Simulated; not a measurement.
# YNb2: one candidate structure

Where does YNb2 go from the start given, MoSi2 (C11b) type (I4/mmm, No. 139)?

Method: DFT PBE, scalar-relativistic, plane waves, PAW.

1 further run of the same task is left out (it didn't finish).

## 1. Starting point

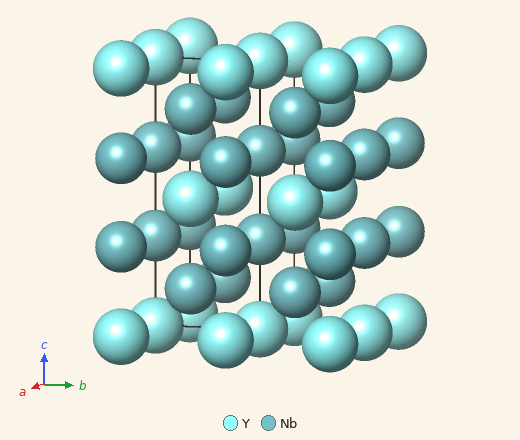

The starting structure, seen slightly off an axis (yttrium light teal, niobium teal). 2×2×1 cells are drawn. Atoms on the faces are drawn again on the opposite ones. The cell drawn here is the conventional one.

As a file:

```
Y Nb
1.0
    -1.79094    1.79094    4.39339
     1.79094   -1.79094    4.39339
     1.79094    1.79094   -4.39339
Y Nb
1 2
Cartesian
  0.0000 0.0000 0.0000
  0.0000 0.0000 5.8432
  0.0000 0.0000 2.9436
```

## 2. Probe: one point at the start

File input.yaml:

```yaml
crystal:
  lattice:
    - [-1.7909374745, 1.7909374745, 4.3933934921]
    - [1.7909374745, -1.7909374745, 4.3933934921]
    - [1.7909374745, 1.7909374745, -4.3933934921]
  atoms:
    - { symbol: "Y", position: [0.0, 0.0, 0.0] }
    - { symbol: Nb, position: [0.665, 0.665, 0.0] }
    - { symbol: Nb, position: [0.335, 0.335, 0.0] }
basis:
  ecutwfc: 420
kpoints:
  mp_grid: { grid: [8, 8, 8] }
hamiltonian:
  xc: pbe
scf:
  occupations: { method: gaussian, width: 0.1 }
  lower_state_search: "off"
output:
  forces: true
  stress: true
  eigenvalues: true
```

The run is started by

```bash
> dft run input.yaml --threads 1 --pin off --max-ram 2560MiB --backend cpu --events-out ev --progress --plain --runs-dir out
```

The program printed (excerpt; [...] marks lines left out):

```text
[...]
SCF converged after 6 iterations
Free energy (F): -12951.420389 eV
[...]
E sigma→0 (E₀):  -12951.412316 eV
Entropy (-TS):   -0.016146 eV (-5.382 meV/atom)
Fermi energy:    17.267009 eV
[...]
--- Forces (eV/Å), atoms counted from 1 ---
  atom   1  Y     -0.00000000     0.00000000     0.00000000
  atom   2  Nb    -0.00000000    -0.00000000     1.61458564
  atom   3  Nb     0.00000000    -0.00000000    -1.61458564
[...]
--- Stress (GPa, compression-positive) ---
       15.146809       0.000000       0.000000
        0.000000      15.146809      -0.000000
        0.000000      -0.000000      18.109342
  P = ⅓ Tr σ = 16.1343 GPa (161.343 kbar)
--- Band table (eV; the first three rows and the last of 59) ---
  k-point 0: bands = ["-37.2326", "-37.0289", "-23.8717", "-13.6314", "-13.4159", "-13.4159", "-13.0464", "-13.0464", "-12.9907", "-4.1734", "-3.9178", "-3.9178", "11.6224", "14.7031", "15.2413", "16.1971", "16.3417", "16.4900", "18.1321", "18.1321", "18.1475", "18.1475", "19.1076"]
[...]
```

Run time: 3.4 s. Hardware: 1 thread of Arm Neoverse V2, shared host; peak memory 0.34 GiB.

From the probe: pressure 16.1 GPa, largest force 1.61 eV/Å, gap on this mesh none (metal). With stress or forces this large, a rough relaxation on a coarse mesh goes ahead of the careful one.

## 3. Rough relaxation on the coarse mesh

input.yaml: that of step 2 with these lines changed.

```diff
@@ -12,3 +12,3 @@
 kpoints:
-  mp_grid: { grid: [8, 8, 8] }
+  mp_grid: { grid: [6, 6, 6] }
 hamiltonian:
@@ -22 +22,6 @@
   eigenvalues: true
+relax:
+  adjacent_minimum: "off"
+  f_tol: 0.04
+  max_steps: 70
+  cell: { stress_tol: 0.4 }
```

The run is started by

```bash
> dft run input.yaml --threads 1 --pin off --max-ram 2560MiB --backend cpu --events-out ev --progress --plain --runs-dir out
```

The program printed:

```text
Warning: RAYON_NUM_THREADS=1 ignored (pool sized by the plan → 1); use --threads N
basis.fft_grid_basis auto: the FFT boxes are laid along the combinations [[1, 0, 1], [0, 1, 1], [0, 0, 1]] of the cell's own vectors, 3.582, 3.582 and 5.071 Å long. The dense box has 24×24×36 points. Along the cell's own vectors, as sized, it would have 36×36×36, 2.25 times as many. Of the 16 symmetry operations that the crystal satisfies within crystal.symmetry.tolerance (time reversal apart; of a slab, those that keep its plane) the dense box along the cell's own vectors carries 16, and the one as laid loses 12 of those. basis.fft_grid_basis: typed keeps the cell's own vectors: state it where this run's energies or levels are differenced outside the engine with another run's, or held beside a run that keeps those vectors.
Engine: dft, aarch64-unknown-linux-gnu
Pseudopotentials: kind: paw
Pseudopotential: Y, paw, valence charge 11, recommended cutoff 420 eV (normal), Y.paw
Pseudopotential: Nb, paw, valence charge 13, recommended cutoff 420 eV (normal), Nb.paw
Functional definition: PBE
  parameter kappa = 0.804
  parameter beta = 0.06672455060314922
  exchange = pbe_x(kappa = kappa, mu = beta*pi^2/3)
  correlation = pbe_c(beta = beta)
Crystal: 3 atoms, lattice volume = 56.366 Å³
Basis set: ecut = 420 eV, 1079 PW (Γ), FFT grids on a1+a3, a2+a3, a3, exchange–correlation on 48×48×72 points (8 copies of the dense FFT grid, shifted against one another)
Bands: 23, of which v1, the nominal top of the filled ones, is band 19 counted from 1 (18 counted from 0)
Symmetry: 16 space group operations
Space group: I4/mmm (ITA 139), of the structure as read, at distance tolerance 3.8e-5 Å
k-points: 30 of 216
Non-local potential: Y, projectors of the file, l = 0: 3, l = 1: 2, l = 2: 2, l = 3: 1
Non-local potential: Nb, projectors of the file, l = 0: 3, l = 1: 2, l = 2: 2, l = 3: 1
PAW form: soft (Blöchl's): semilocal exchange-correlation on the pseudo side does not see the compensation charge
PAW one-centre angular grid: Y, 590 points (default); XC on 64 Gauss nodes
PAW one-centre angular grid: Nb, 590 points (default); XC on 64 Gauss nodes
Initial density: superposition of atomic densities (neutral atoms: chi_scale 0, normalization atom), corrected by the library's trained network
Initial wavefunctions: pseudopotential atomic-orbital guess
Functional: x = pbe(κ = 0.804, μ = 0.2195149727645171), c = pbe(β = 0.06672455060314922)
SCF iter   1: F=—  HF=-12951.397158 eV  |F-HF|=—  |Δ(HF+E_count)|=         —  Δρ=3.32e-3  dr2=6.14e-3  ethr=1.77e-3  ⟨swp⟩=4.7  Hψ=2810  notcnv=0
preconditioner: auto → Kerker (q_TF=auto, 2.543 Å⁻¹)  [metal: Δε(μ)=0.019 eV  Ē_g=3.337 eV  σ=0.100 eV  W_gap=0.11  n_scr=14 (ndim 8)  ℏωp=17.8 eV  f_vac=0.000  D(μ)=5.31/eV (n_scr^D=76)]
SCF iter   2: F=—  HF=-12951.395502 eV  |F-HF|=—  |Δ(HF+E_count)|=   1.66e-3  Δρ=1.84e-3  dr2=1.85e-3  ethr=1.66e-5  ⟨swp⟩=1.5  Hψ=985  notcnv=0
SCF iter   3: F=—  HF=-12951.395442 eV  |F-HF|=—  |Δ(HF+E_count)|=   6.01e-5  Δρ=3.06e-4  dr2=4.08e-5  ethr=4.99e-6  ⟨swp⟩=2.0  Hψ=881  notcnv=0
SCF iter   4: F=—  HF=-12951.395439 eV  |F-HF|=—  |Δ(HF+E_count)|=   2.90e-6  Δρ=8.00e-5  dr2=2.50e-6  ethr=1.10e-7  ⟨swp⟩=2.0  Hψ=870  notcnv=0
iter 5 did not close the SCF: its close was put off for the readings that it lacked (scf_convergence_deferred on its scf_iter line)
SCF iter   5: F=-12951.395439 eV  HF=-12951.395439 eV  |F-HF|=9.97e-9  |Δ(HF+E_count)|=   7.39e-8  Δρ=1.38e-5  dr2=6.45e-8  ethr=6.76e-9  ⟨swp⟩=2.4  Hψ=1152  notcnv=0
SCF iter   6: F=-12951.395439 eV  HF=-12951.395439 eV  |F-HF|=2.56e-10  |Δ(HF+E_count)|=   1.35e-8  Δρ=2.83e-6  dr2=2.59e-9  ethr=1.74e-10  ⟨swp⟩=2.4  Hψ=2300  notcnv=0
SCF 1 converged in 6 iterations: F = -12951.395439 eV  dr2 = 2.59e-9
relax step   1: F+E_penalty+E_count = -12951.39543941 eV  Δ(F+E_penalty+E_count) = +0.000e0 eV  max|allowed force component| = 1.688e0 eV/Å  Δτ_max = 0.0000 Å  P = +16.534 GPa  Ω = 56.366 Å³  (6 SCF iters, dr2 threshold 1.00e-7 eV, accepted)
Crystal: 3 atoms, lattice volume = 64.249 Å³
Basis set: ecut = 420 eV, 1267 PW (Γ), FFT grids on a1+a3, a2+a3, a3, exchange–correlation on 48×48×72 points (8 copies of the dense FFT grid, shifted against one another)
Initial density: handed on by an earlier stage of this run
Initial wavefunctions: those handed on with the density
iter 1 solved again at ethr=2.27e-3 eV; its pass at ethr=3.10e-3 eV (dr2=8.41e-1 eV) is discarded
SCF iter   1: F=—  HF=-12952.216467 eV  |F-HF|=—  |Δ(HF+E_count)|=         —  Δρ=2.16e-2  dr2=8.43e-1  ethr=2.27e-3  ⟨swp⟩=1.0  Hψ=3906  notcnv=0
preconditioner: auto → Kerker (q_TF=auto, 2.489 Å⁻¹)  [metal: Δε(μ)=0.033 eV  Ē_g=3.069 eV  σ=0.100 eV  W_gap=0.18  n_scr=14 (ndim 8)  ℏωp=16.7 eV  f_vac=0.000  D(μ)=3.73/eV (n_scr^D=32)]
SCF iter   2: F=—  HF=-12952.105385 eV  |F-HF|=—  |Δ(HF+E_count)|=   1.11e-1  Δρ=1.25e-2  dr2=2.76e-1  ethr=2.27e-3  ⟨swp⟩=1.6  Hψ=734  notcnv=0
SCF iter   3: F=—  HF=-12952.055238 eV  |F-HF|=—  |Δ(HF+E_count)|=   5.01e-2  Δρ=2.27e-3  dr2=3.16e-3  ethr=7.46e-4  ⟨swp⟩=2.1  Hψ=1004  notcnv=0
SCF iter   4: F=—  HF=-12952.054964 eV  |F-HF|=—  |Δ(HF+E_count)|=   2.74e-4  Δρ=5.15e-4  dr2=2.52e-4  ethr=8.53e-6  ⟨swp⟩=3.0  Hψ=1405  notcnv=0
SCF iter   5: F=—  HF=-12952.054929 eV  |F-HF|=—  |Δ(HF+E_count)|=   3.46e-5  Δρ=1.17e-4  dr2=1.38e-5  ethr=6.82e-7  ⟨swp⟩=2.0  Hψ=871  notcnv=0
SCF iter   6: F=—  HF=-12952.054929 eV  |F-HF|=—  |Δ(HF+E_count)|=   5.69e-7  Δρ=2.47e-5  dr2=4.37e-7  ethr=3.74e-8  ⟨swp⟩=2.0  Hψ=853  notcnv=0
SCF iter   7: F=-12952.054929 eV  HF=-12952.054929 eV  |F-HF|=2.03e-9  |Δ(HF+E_count)|=   3.61e-8  Δρ=3.41e-6  dr2=4.37e-9  ethr=8.11e-10  ⟨swp⟩=4.8  Hψ=2312  notcnv=0
SCF 2 converged in 7 iterations: F = -12952.054929 eV  dr2 = 4.37e-9
relax step   2: F+E_penalty+E_count = -12952.05492892 eV  Δ(F+E_penalty+E_count) = -6.595e-1 eV  max|allowed force component| = 8.119e-2 eV/Å  Δτ_max = 0.1529 Å  P = +1.717 GPa  Ω = 64.249 Å³  energy of the carried Pulay correction = -9.865e-4 eV  (7 SCF iters, dr2 threshold 3.00e-7 eV, accepted)
Crystal: 3 atoms, lattice volume = 64.200 Å³
Basis set: ecut = 420 eV, 1293 PW (Γ), FFT grids on a1+a3, a2+a3, a3, exchange–correlation on 48×48×72 points (8 copies of the dense FFT grid, shifted against one another)
iter 1 solved again at ethr=4.51e-4 eV; its pass at ethr=3.10e-3 eV (dr2=1.67e-1 eV) is discarded
SCF iter   1: F=—  HF=-12952.324557 eV  |F-HF|=—  |Δ(HF+E_count)|=         —  Δρ=1.11e-2  dr2=1.68e-1  ethr=4.51e-4  ⟨swp⟩=1.0  Hψ=4370  notcnv=0
preconditioner: auto → Kerker (q_TF=auto, 2.489 Å⁻¹)  [metal: Δε(μ)=0.026 eV  Ē_g=3.144 eV  σ=0.100 eV  W_gap=0.15  n_scr=14 (ndim 8)  ℏωp=16.7 eV  f_vac=0.000  D(μ)=4.37/eV (n_scr^D=36)]
SCF iter   2: F=—  HF=-12952.304840 eV  |F-HF|=—  |Δ(HF+E_count)|=   1.97e-2  Δρ=6.56e-3  dr2=6.00e-2  ethr=4.51e-4  ⟨swp⟩=1.2  Hψ=696  notcnv=0
SCF iter   3: F=—  HF=-12952.293817 eV  |F-HF|=—  |Δ(HF+E_count)|=   1.10e-2  Δρ=1.09e-3  dr2=9.21e-4  ethr=1.62e-4  ⟨swp⟩=2.0  Hψ=835  notcnv=0
SCF iter   4: F=—  HF=-12952.293666 eV  |F-HF|=—  |Δ(HF+E_count)|=   1.51e-4  Δρ=1.88e-4  dr2=1.79e-5  ethr=2.49e-6  ⟨swp⟩=2.6  Hψ=1099  notcnv=0
SCF iter   5: F=—  HF=-12952.293668 eV  |F-HF|=—  |Δ(HF+E_count)|=   2.44e-6  Δρ=3.48e-5  dr2=7.78e-7  ethr=4.83e-8  ⟨swp⟩=2.2  Hψ=916  notcnv=0
SCF iter   6: F=-12952.293668 eV  HF=-12952.293668 eV  |F-HF|=3.42e-9  |Δ(HF+E_count)|=   1.19e-7  Δρ=5.61e-6  dr2=1.43e-8  ethr=8.11e-10  ⟨swp⟩=5.4  Hψ=2788  notcnv=0
SCF 3 converged in 6 iterations: F = -12952.293668 eV  dr2 = 1.43e-8
relax step   3: F+E_penalty+E_count = -12952.29366837 eV  Δ(F+E_penalty+E_count) = -2.387e-1 eV  max|allowed force component| = 1.161e-1 eV/Å  Δτ_max = 0.0813 Å  P = +4.891 GPa  Ω = 64.200 Å³  energy of the carried Pulay correction = -9.808e-4 eV  (6 SCF iters, dr2 threshold 3.00e-7 eV, accepted)
[... from here on, the SCF cycles and remarks between the steps are left out ...]
relax step   4: F+E_penalty+E_count = -12952.50899477 eV  Δ(F+E_penalty+E_count) = -2.153e-1 eV  max|allowed force component| = 2.558e-1 eV/Å  Δτ_max = 0.0447 Å  P = +3.326 GPa  Ω = 65.827 Å³  energy of the carried Pulay correction = -1.169e-3 eV  (6 SCF iters, dr2 threshold 3.00e-7 eV, accepted)
relax step   5: F+E_penalty+E_count = -12952.63578092 eV  Δ(F+E_penalty+E_count) = -1.268e-1 eV  max|allowed force component| = 1.984e-1 eV/Å  Δτ_max = 0.0079 Å  P = +0.329 GPa  Ω = 67.528 Å³  energy of the carried Pulay correction = -1.360e-3 eV  (6 SCF iters, dr2 threshold 3.00e-7 eV, accepted)
relax step   6: F+E_penalty+E_count = -12952.66526149 eV  Δ(F+E_penalty+E_count) = -2.948e-2 eV  max|allowed force component| = 1.534e-1 eV/Å  Δτ_max = 0.0091 Å  P = +1.013 GPa  Ω = 66.688 Å³  energy of the carried Pulay correction = -1.266e-3 eV  (6 SCF iters, dr2 threshold 3.00e-7 eV, accepted)
relax step   7: F+E_penalty+E_count = -12952.39480849 eV  Δ(F+E_penalty+E_count) = +2.705e-1 eV  max|allowed force component| = 1.813e0 eV/Å  Δτ_max = 0.1076 Å  P = -6.188 GPa  Ω = 69.091 Å³  energy of the carried Pulay correction = -1.532e-3 eV  (6 SCF iters, dr2 threshold 3.00e-7 eV, rejected (line search))
relax step   8: F+E_penalty+E_count = -12952.67645449 eV  Δ(F+E_penalty+E_count) = -1.119e-2 eV  max|allowed force component| = 2.173e-2 eV/Å  Δτ_max = 0.0070 Å  P = +0.207 GPa  Ω = 66.828 Å³  energy of the carried Pulay correction = -1.282e-3 eV  (8 SCF iters, accepted)
relax step   9: F+E_penalty+E_count = -12952.67727976 eV  Δ(F+E_penalty+E_count) = -8.253e-4 eV  max|allowed force component| = 4.225e-3 eV/Å  Δτ_max = 0.0011 Å  P = +0.052 GPa  Ω = 66.838 Å³  energy of the carried Pulay correction = -1.283e-3 eV  (6 SCF iters, dr2 threshold 3.00e-7 eV, accepted)
relax step  10: F+E_penalty+E_count = -12952.69655530 eV  Δ(F+E_penalty+E_count) = -1.928e-2 eV  max|allowed force component| = 5.586e-4 eV/Å  Δτ_max = 0.0000 Å  P = +0.509 GPa  Ω = 66.838 Å³  stress off target by 1.22e0 GPa  SCF on the basis re-selected at this cell (its energy is not comparable with the rows above)  (6 SCF iters)
relax step  11: F+E_penalty+E_count = -12952.69865646 eV  Δ(F+E_penalty+E_count) = -2.101e-3 eV  max|allowed force component| = 5.533e-3 eV/Å  Δτ_max = 0.0016 Å  P = +0.098 GPa  Ω = 67.123 Å³  energy of the carried Pulay correction = -3.543e-5 eV  (6 SCF iters, dr2 threshold 3.00e-7 eV, accepted)
Basis set: ecut = 420 eV, 1283 PW (Γ), FFT grids on a1+a3, a2+a3, a3, exchange–correlation on 48×48×90 points (8 copies of the dense FFT grid, shifted against one another)
iter 1 solved again at ethr=9.08e-8 eV; its pass at ethr=3.10e-3 eV (dr2=3.36e-5 eV) is discarded
SCF iter   1: F=—  HF=-12952.698680 eV  |F-HF|=—  |Δ(HF+E_count)|=         —  Δρ=2.05e-5  dr2=1.36e-8  ethr=9.08e-8  ⟨swp⟩=3.0  Hψ=4494  notcnv=0
preconditioner: auto → Kerker (q_TF=auto, 2.470 Å⁻¹)  [metal: Δε(μ)=0.054 eV  Ē_g=3.076 eV  σ=0.100 eV  W_gap=0.29  n_scr=12 (ndim 8)  ℏωp=16.3 eV  f_vac=0.000  D(μ)=3.29/eV (n_scr^D=32)]
SCF iter   2: F=—  HF=-12952.698686 eV  |F-HF|=—  |Δ(HF+E_count)|=   6.04e-6  Δρ=1.05e-5  dr2=3.43e-9  ethr=3.67e-11  ⟨swp⟩=2.2  Hψ=1259  notcnv=0
iter 3 did not close the SCF: its close was put off for the readings that it lacked (scf_convergence_deferred on its scf_iter line)
SCF iter   3: F=-12952.698686 eV  HF=-12952.698686 eV  |F-HF|=5.78e-10  |Δ(HF+E_count)|=   2.00e-7  Δρ=6.73e-7  dr2=6.88e-11  ethr=9.26e-12  ⟨swp⟩=2.4  Hψ=1196  notcnv=0
iter 4 did not close the SCF: its close was put off for the readings that it lacked (scf_convergence_deferred on its scf_iter line)
SCF iter   4: F=-12952.698686 eV  HF=-12952.698686 eV  |F-HF|=7.28e-12  |Δ(HF+E_count)|=  6.11e-10  Δρ=1.31e-7  dr2=1.24e-11  ethr=1.00e-12  ⟨swp⟩=1.0  Hψ=690  notcnv=0
iter 5 did not close the SCF: its close was put off for the readings that it lacked (scf_convergence_deferred on its scf_iter line)
SCF iter   5: F=-12952.698686 eV  HF=-12952.698686 eV  |F-HF|=3.64e-12  |Δ(HF+E_count)|=    0.00e0  Δρ=1.83e-8  dr2=3.56e-13  ethr=1.00e-12  ⟨swp⟩=1.0  Hψ=690  notcnv=0
iter 6 did not close the SCF: its close was put off for the readings that it lacked (scf_convergence_deferred on its scf_iter line)
SCF iter   6: F=-12952.698686 eV  HF=-12952.698686 eV  |F-HF|=0.00e0  |Δ(HF+E_count)|=    0.00e0  Δρ=3.45e-9  dr2=1.06e-14  ethr=1.00e-12  ⟨swp⟩=1.0  Hψ=690  notcnv=0
SCF iter   7: F=-12952.698686 eV  HF=-12952.698686 eV  |F-HF|=7.28e-12  |Δ(HF+E_count)|=  3.64e-12  Δρ=8.22e-10  dr2=5.48e-16  ethr=1.00e-12  ⟨swp⟩=1.0  Hψ=1500  notcnv=0
SCF 12 converged in 7 iterations: F = -12952.698686 eV  dr2 = 5.48e-16
relax step  12: F+E_penalty+E_count = -12952.69868635 eV  Δ(F+E_penalty+E_count) = -2.989e-5 eV  max|allowed force component| = 5.515e-3 eV/Å  Δτ_max = 0.0000 Å  P = +0.097 GPa  Ω = 67.123 Å³  stress off target by 2.09e-1 GPa  SCF on the basis re-selected at this cell (its energy is not comparable with the rows above)  (7 SCF iters)
basis re-selected at this cell: Δ(F+E_penalty+E_count) = -2.989e-5 eV, ΔP = -0.000 GPa vs the last step (what re-selecting the basis moved, of the pressure what is left beyond the Pulay correction that the steps carried, after the strain that the cell walked since its last selection, with what the two solves' SCF thresholds leave and, on support functions, any second-order correction that the steps lacked; it is no measure of the basis error at this ecutwfc). The dense FFT grid was sized anew with the basis: this SCF ran on 24×24×45 points, the steps before it on 24×24×40, so part of this shift can come from that change (see relax.cell in the input reference). This SCF's stress stands 2.09e-1 GPa from its target on what of the cell is left free (relax.cell.stress_tol is 4.00e-1 GPa) and its largest allowed force component is 5.52e-3 eV/Å (relax.f_tol is 4.00e-2 eV/Å): within both
SCF converged after 7 iterations
Free energy (F): -12952.698686 eV
Harris-Foulkes:  -12952.698686 eV  (|F-HF|=7.28e-12)
Internal energy: -12952.682248 eV  (E = F + TS)
E sigma→0 (E₀):  -12952.690467 eV
Entropy (-TS):   -0.016438 eV (-5.479 meV/atom)
Fermi energy:    14.132287 eV
--- Per-component energies (eV) ---
  E_band       = -297.195739
  E_kinetic    = 1094.719519
  E_local      = -2315.908808  (includes V_loc(G=0)·N_el)
  E_nonlocal   = 291.823611
  E_hartree    = 762.929553
  E_xc         = -523.969983
  E_vxc        = -624.384240  (∫ρ·V_xc dr)
  E_paw        = -8972.723879  (= ΣΔE_a)
  E_vpaw       = -269.304948  (= ΣTr[D̂ρ^β])
  E_aug_tail   = 0.000019  (compensation charges beyond the density's cutoff)
  E_ewald      = -3289.552282
  E_smearing   = -0.016438  (= −TS)
  E_closure    = 0.000000  (closes the sum)
  Σ components = -12952.698686   (vs F -12952.698686, Δ=0.00e0)
--- Forces (eV/Å), atoms counted from 1 ---
  atom   1  Y      0.00000000     0.00000000     0.00000000
  atom   2  Nb     0.00000000    -0.00000000    -0.00551529
  atom   3  Nb    -0.00000000    -0.00000000     0.00551529
  max |Σ_I F_I| component: 1.21e-17 eV/Å
--- Stress (GPa, compression-positive) ---
        0.041539       0.000000      -0.000000
        0.000000       0.041539      -0.000000
       -0.000000      -0.000000       0.209076
  P = ⅓ Tr σ = 0.0974 GPa (0.974 kbar)
--- Band table (eV; the first three rows and the last of 30) ---
  k-point 0: bands = ["-40.3230", "-39.9979", "-27.9409", "-16.5967", "-16.5967", "-16.4579", "-16.2467", "-15.7498", "-15.7498", "-7.9406", "-7.8292", "-7.8292", "8.7412", "11.1231", "12.2329", "12.5226", "13.7760", "13.7867", "15.1221", "15.1221", "15.5111", "15.5111", "16.5707"]
  k-point 1: bands = ["-40.2788", "-40.0346", "-27.9260", "-16.6667", "-16.5716", "-16.5384", "-16.0712", "-15.9229", "-15.7427", "-7.9233", "-7.9225", "-7.9164", "9.6662", "11.7661", "12.4052", "12.5348", "13.3398", "13.5406", "14.4264", "14.7614", "15.4390", "16.1753", "16.3536"]
  k-point 2: bands = ["-40.1890", "-40.1073", "-27.8961", "-16.8037", "-16.7400", "-16.4272", "-16.2201", "-15.8162", "-15.7288", "-8.0902", "-8.0857", "-7.8879", "11.1170", "12.1341", "12.8904", "13.3734", "13.4722", "13.5049", "13.6939", "13.9878", "15.1068", "16.1742", "16.6962"]
  k-point 29: bands = ["-40.3227", "-39.9982", "-27.9419", "-16.5980", "-16.5980", "-16.4517", "-16.2427", "-15.7485", "-15.7485", "-7.9692", "-7.8277", "-7.8277", "10.1421", "10.6325", "10.8901", "11.7338", "13.8463", "14.7657", "14.7657", "15.0352", "15.1243", "15.1243", "15.9372"]
--- Relaxed structure (10 steps of the walk, 9 accepted, 2 SCFs on fresh bases) ---
  F+E_penalty+E_count = -12952.69868635 eV   max|allowed force component| = 5.515e-3 eV/Å   (the final SCF, on the basis selected at the relaxed cell)
  cell:  # Å, volume = 67.1229 Å³
    - [-1.752084631851253, 1.752084631851253, 5.466388286032928]
    - [1.752084631851253, -1.752084631851253, 5.466388286032928]
    - [1.752084631851253, 1.752084631851253, -5.466388286032928]
  atoms:
    - { symbol: Y, position: [-8.226003994672842e-21, -8.226003994672575e-21, -5.180844599324172e-35] }
    - { symbol: Nb, position: [0.6958776568520781, 0.6958776568520781, -1.7625585239114035e-34] }
    - { symbol: Nb, position: [0.30412234314792197, 0.30412234314792197, 8.243002065818168e-35] }
```

Run time: 28 s. Hardware: 1 thread of Arm Neoverse V2, shared host; peak memory 0.35 GiB.

Step by step:

```csv
step,energy from step 1 (eV/cell),largest force component (eV/Å),pressure (GPa),volume (Å³)
1,0.0000,1.6884,16.53,56.37
2,-0.6595,0.0812,1.72,64.25
3,-0.8982,0.1161,4.89,64.20
4,-1.1136,0.2558,3.33,65.83
5,-1.2403,0.1984,0.33,67.53
6,-1.2698,0.1534,1.01,66.69
7,-0.9994,1.8133,-6.19,69.09
8,-1.2810,0.0217,0.21,66.83
9,-1.2818,0.0042,0.05,66.84
10,-1.3011,0.0006,0.51,66.84
11,-1.3032,0.0055,0.10,67.12
12,-1.3032,0.0055,0.10,67.12
```

Step 1 is the start. Steps 10, 12 each repeat the geometry before them on a plane-wave basis chosen anew, so the energy can jump there without any move. Step 7 was tried and not accepted.

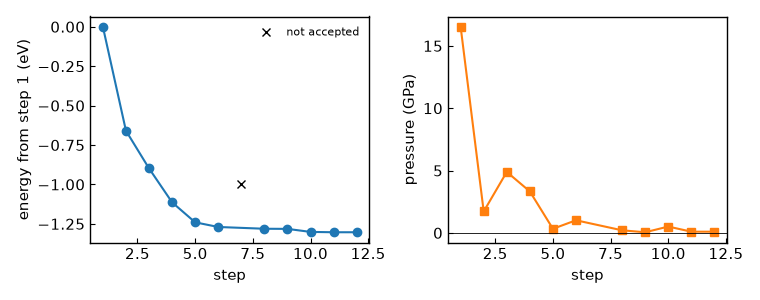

Energy and pressure along the relaxation.

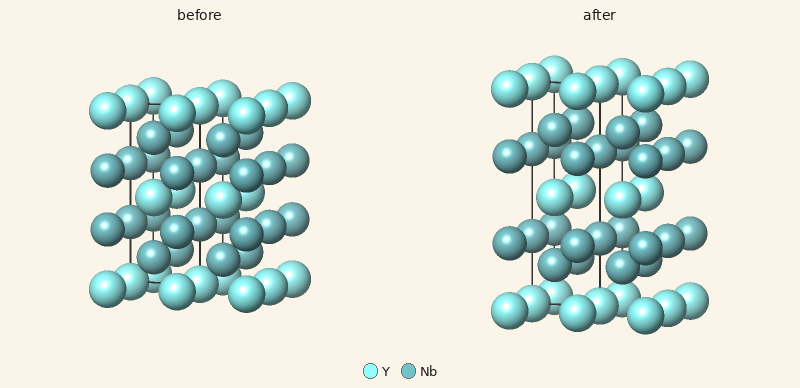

Before and after, at one scale.

Lengths and angles in the start's conventional setting:

|  | before | after | change |
| --- | --- | --- | --- |
| a (Å) | 3.582 | 3.504 | -2.2 % |
| b (Å) | 3.582 | 3.504 | -2.2 % |
| c (Å) | 8.787 | 10.933 | +24.4 % |
| volume (Å³/atom) | 18.79 | 22.37 | +19.1 % |
| shortest distance (Å) | 2.900 | 2.746 | -5.3 % |
| space group (0.01 Å) | I4/mmm | I4/mmm | same |

Forces and stress were held to the start's 16 operations: a distortion of lower symmetry was not tested.

[end of part 1 of 2]
